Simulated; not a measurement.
The Lowdin charge (valence less population) computed for Si3Ge (random alloy of the diamond Si-Ge line, x = 0.25), space group P1.

Level of theory: Kohn-Sham DFT, PBE, PAW (set soft_2), plane waves. Run with cutoff 420 eV, 1×1×1 k-mesh, Fermi-Dirac occupations, smearing width 0.025 eV, threads 4, repeats 1×1×1, PAW set soft 2. One k-point samples the zone, so gaps and level spacings can miss the band edges. Among the changes of functional, dispersion, potentials or spin set against this reference that can be judged, functional LDA moves the forces most, by 49 meV/Å r.m.s. (13 %). Left aside here: functional HSE06, support functions (23 meV/Å). The host structure and its lattice constant were typed by rule, without a check against the phase diagram. Only the Γ point is sampled, in a cell whose shortest periodic width is 11 Å.

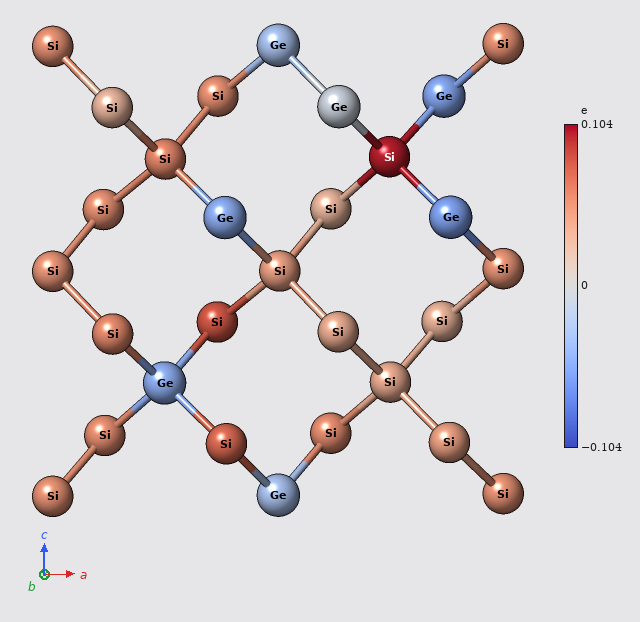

Atoms coloured by Lowdin charge (valence less population). Drawn is a slice 5 Å thick, seen along the normal of the ac plane.

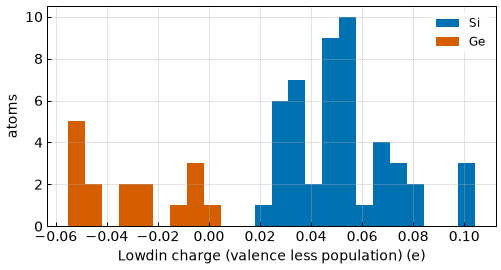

Lowdin charge (valence less population) as a stacked histogram.

**Question.** Read off the main features.

Of the Lowdin charge (valence less population) by atom, the largest in size is 0.104 e, on Si37; means by element: Si 0.053, Ge -0.031. Electrons move towards the most electronegative element, Ge, which turns negative.

These charges lack the spilled electrons, 0.032 e an atom on average. Lowdin charge (valence less population) by element, in e:

| element | atoms | mean | spread (r.m.s.) | least | largest |
| --- | --- | --- | --- | --- | --- |
| Si | 48 | 0.053 | 0.020 | 0.024 | 0.104 |
| Ge | 16 | -0.031 | 0.020 | -0.055 | -0.002 |

The atoms farthest from the mean of their element:

| atom | x, y, z (Å) | Lowdin charge (valence less population) (e) |
| --- | --- | --- |
| Si37 | 8.31, 0.00, 2.74 | 0.104 |
| Si20 | 1.40, 9.70, 4.17 | 0.101 |
| Si61 | 8.29, 5.55, 8.32 | 0.099 |
| Ge13 | 2.75, 0.00, 8.35 | -0.002 |
| Si7 | 2.77, 2.78, 11.06 | 0.024 |
| Ge39 | 8.32, 2.74, 11.08 | -0.003 |
| Si41 | 5.54, 11.07, 5.57 | 0.025 |
| Si27 | 0.00, 8.33, 8.31 | 0.080 |

[Hosts, paths, dates, database ids (printed as entryN), source tags and the programs' standing remarks are cut or masked in the printed files.]

Wall times in the study that this comes from, which may hold more runs than are used here (Si3Ge, 64 atoms, k-mesh 1×1×1), all on 4 threads of Intel Xeon Platinum 8259CL at 2.50GHz (Skylake/Cascade Lake), shared host:

| run | level | cutoff | wall time |
| --- | --- | --- | --- |
| SCF and DOS | PBE | 420 eV | 15 s |
| SCF and DOS | HSE06 | 420 eV | 2.7 min |
| SCF and DOS | r2SCAN | 500 eV | 33 s |
| SCF and DOS | LDA | 420 eV | 9.4 s |
| SCF and DOS | HSE06, medium-accuracy support functions | 420 eV | 13 min |
| SCF and DOS | PBE0 | 420 eV | 3 min |
| SCF and DOS | PBEsol | 420 eV | 11 s |
| SCF and DOS | B3LYP | 420 eV | 3.1 min |
| SCF (altered settings) | PBE, medium-accuracy support functions | 420 eV | 43 s |
